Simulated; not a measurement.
# Bands of puckered SnSe bilayer along high-symmetry lines in an electric field

Puckered SnSe bilayer, with a = 4.392 Å and b = 4.241 Å in the plane. Computed with PBE (a plane-wave cutoff of 420 eV and 10 × 10 × 1 k-points). The field stands at right angles to the layer. Each panel has its zero at its own valence-band top.

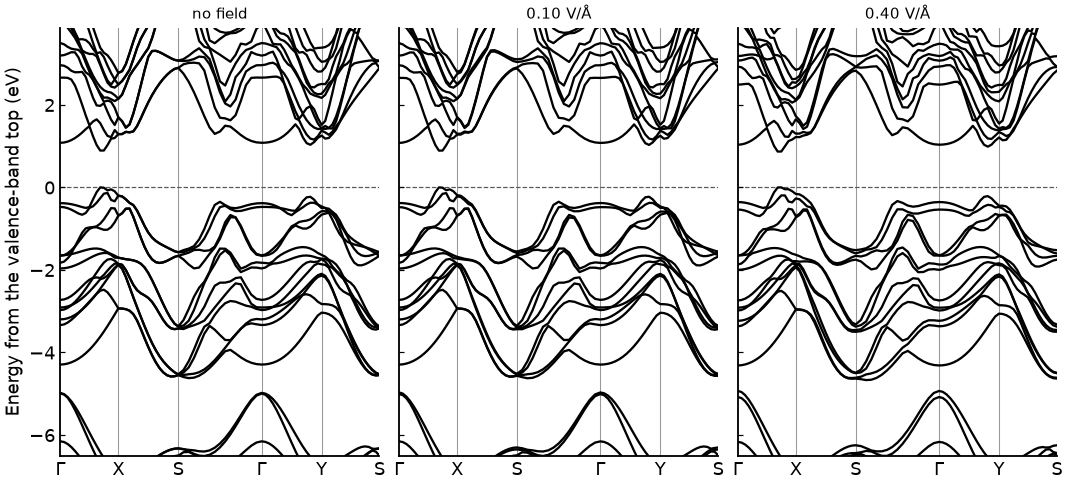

| field | gap on the path (eV) | smallest vertical gap (eV) | valence top | conduction bottom |
| --- | --- | --- | --- | --- |
| no field | 0.89 | 0.89 | between X and Γ (about 31 % of the way from X) | between X and Γ (about 31 % of the way from X) |
| 0.10 V/Å | 0.89 | 0.89 | between X and Γ (about 31 % of the way from X) | between X and Γ (about 31 % of the way from X) |
| 0.40 V/Å | 0.87 | 0.87 | between X and Γ (about 25 % of the way from X) | between X and Γ (about 31 % of the way from X) |

The gap on this path is largest with no field, 0.89 eV, and smallest with 0.40 V/Å, 0.87 eV. Spin–orbit coupling is left out.

Wall times of the underlying runs (PBE-D3(BJ), SnSe, 8 atoms, k-mesh 10×10×1, cutoff 420 eV), all on 4 threads of Intel Xeon at 2.50GHz (Skylake/Cascade Lake), shared host:

| run | runs | wall time |
| --- | --- | --- |
| SCF, bands and DOS | 1 | 2.2 min |
| SCF and bands | 2 | 2.6 min each |
